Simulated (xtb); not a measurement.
Polarizability calculation, with input and output: SiN2H5Cl

- system: SiN2H5Cl, SMILES N[SiH](N)Cl
- method: PTB (xtb 6.7.1 later snapshot)

The geometry comes from this level: PBE0-D4/def2-TZVP.

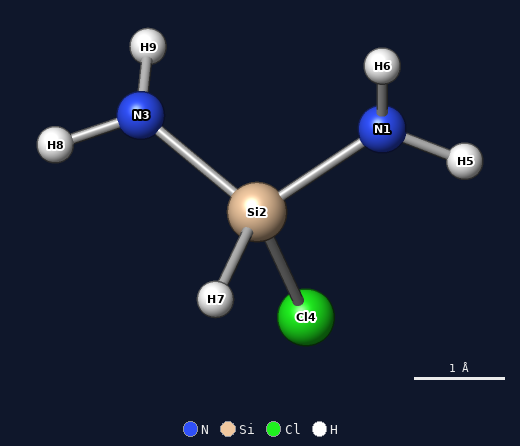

The input geometry (ball-and-stick view, seen at a tilt; atoms are numbered from 1 in the order of the input). Bond lengths as drawn: Cl–Si 2.07 Å, H–N 1.01 Å, H–Si 1.48 Å and N–Si 1.70 Å.

Input (geom.xyz):
```
9

N     -0.509800     1.299800    -0.392000
Si     0.353100    -0.162800    -0.342500
N      0.059300    -0.889800     1.162600
Cl    -0.311800    -1.187600    -2.017200
H     -0.798400     1.704400    -1.266000
H     -0.413900     1.982200     0.341600
H      1.826600    -0.127300    -0.492100
H      0.678600    -1.603400     1.510800
H     -0.883700    -1.015500     1.494800
```

File detailed.inp:
```
$chrg 0
$spin 0
$end
```

Machine: 1 thread of Arm Neoverse V2, 24 GiB of memory available, shared host.

Launched with:
```bash
xtb --alpha --ptb --input detailed.inp --parallel 1 -- geom.xyz | tee run.log
```

Output:
```
* xtb version 6.7.1
   ID    Z sym.   atoms
    1    7 N      1, 3
    2   14 Si     2
    3   17 Cl     4
    4    1 H      5-9

           -------------------------------------------------
          |                Calculation Setup                |
           -------------------------------------------------

          program call               : xtb --alpha --ptb --input detailed.inp --parallel 1 -- geom.xyz
          coordinate file            : geom.xyz
          omp threads                :                     1

           -------------------------------------------------
          |                      P T B                      |
           -------------------------------------------------

                              @@@ @

          ...................................................
          :                      SETUP                      :
          :.................................................:
          :  # atomic orbitals                  77          :
          :  # shells                           35          :
          :  # electrons                        26          :
          :  # open shells                       0          :
          :  max. iterations                     2          :
          :  Hamiltonian                       PTB          :
          :  PC potential                    false          :
          :  electronic temp.          300.0000000     K    :
          :  -> integral cutoff          0.2500000E+02      :
          :  verbosity level                     2          :
          ...................................................

          --- Calculation progress: ---
              1st iteration...
              2nd iteration...
          --- Two-step SCF done. ---

           -------------------------------------------------
          |                Property Printout                |
           -------------------------------------------------

    * Orbital Energies and Occupations

         #    Occupation            Energy/Eh            Energy/eV
      -------------------------------------------------------------
         1        2.0000           -1.0134047             -27.5761
         2        2.0000           -0.9462999             -25.7501
         3        2.0000           -0.9300673             -25.3084
         4        2.0000           -0.6990385             -19.0218
         5        2.0000           -0.5737294             -15.6120
         6        2.0000           -0.5719731             -15.5642
         7        2.0000           -0.5063063             -13.7773
         8        2.0000           -0.4978880             -13.5482
         9        2.0000           -0.4682755             -12.7424
        10        2.0000           -0.4252611             -11.5719
        11        2.0000           -0.4110233             -11.1845
        12        2.0000           -0.3787350             -10.3059
        13        2.0000           -0.3613700              -9.8334 (HOMO)
        14                          0.1221054               3.3227 (LUMO)
        15                          0.1277024               3.4750
        16                          0.1675298               4.5587
        17                          0.1861640               5.0658
        18                          0.2060711               5.6075
        19                          0.2335795               6.3560
        20                          0.2494902               6.7890
        21                          0.2619782               7.1288
        22                          0.2712382               7.3808
        23                          0.3283327               8.9344
        24                          0.3713443              10.1048
       ...                                ...                  ...
        77                        137.0260441            3728.6684
      -------------------------------------------------------------
                  HL-Gap            0.4834753 Eh           13.1560 eV
             Fermi-level            0.0000000 Eh            0.0000 eV

    * Atomic partial charges (q)     Shell populations (p)
    ------------------------------------------------------------------------------------
      #  sym   q                     1          2          3          4          5
    ------------------------------------------------------------------------------------
      1  N    -0.26842               0.76915    0.32921    2.86788    1.24284    0.05934
      2  Si    0.64525               0.57510    0.14154    1.52946    0.36957    0.73909
      3  N    -0.26249               0.77364    0.32889    2.86267    1.23749    0.05980
      4  Cl   -0.18078               1.32462    0.51962    4.08912    1.21358    0.03384
      5  H     0.03642               0.60407    0.10404    0.25547
      6  H     0.03946               0.60361    0.10164    0.25529
      7  H    -0.08533               0.78198    0.24428    0.05907
      8  H     0.03692               0.60375    0.10294    0.25638
      9  H     0.03896               0.60254    0.10417    0.25432
    ------------------------------------------------------------------------------------
      total:   0.00000

Wiberg/Mayer (AO) data.
largest (>0.10) Wiberg bond orders for each atom

 ---------------------------------------------------------------------------
     #   Z sym  total        # sym  WBO       # sym  WBO       # sym  WBO
 ---------------------------------------------------------------------------
     1   7      3.129 --     5      1.063     6      1.060     2      1.023
     2  14      3.861 --     1      1.023     3      1.021     7      0.918
                             4      0.876
     3   7      3.145 --     8      1.067     9      1.058     2      1.021
     4  17      0.933 --     2      0.876
     5   1      1.110 --     1      1.063
     6   1      1.105 --     1      1.060
     7   1      1.032 --     2      0.918
     8   1      1.112 --     3      1.067
     9   1      1.110 --     3      1.058
 ---------------------------------------------------------------------------

Topologies differ in total number of bonds
Writing topology from bond orders to xtbtopo.mol

 --------------------------------------
    Molecular dipole moment (a.u.)
    X        Y        Z
 --------------------------------------
   -0.0779   0.3185   0.5799
 --------------------------------------
    Total dipole moment (a.u. / Debye):
    0.6662   1.6932

 --------------------------------------
    Molecular quadrupole tensor: (a.u.)
         X         Y         Z
    X   -1.7320
    Y   -1.7149    3.5826
    Z   -1.7282  -10.4645   -1.8506

 --------------------------------------
    Numerical polarizability tensor: (a.u.)
         X         Y         Z
    X   40.5686   -1.1432    1.7139
    Y   -1.1432   42.7101    2.7844
    Z    1.7139    2.7844   48.3370
 --------------------------------------
    Total isotropic dipole polarizability (a.u. / Å³):
   43.8719   6.5011

------------------------------------------------------------------------
------------------------------------------------------------------------
 total:
 *  cpu-time:     0 d,  0 h,  0 min,  0.022 sec
 * ratio c/w:     1.000 speedup
 SCF:
 *  cpu-time:     0 d,  0 h,  0 min,  0.021 sec
 * ratio c/w:     1.000 speedup
```

Standard error:
```
normal termination of xtb
```

Key numbers:

```tsv
quantity	value
outcome	converged
electrons treated	26
HOMO	−9.83 eV
LUMO	3.32 eV
dipole moment	1.69 D
peak memory	0.074 GiB
```
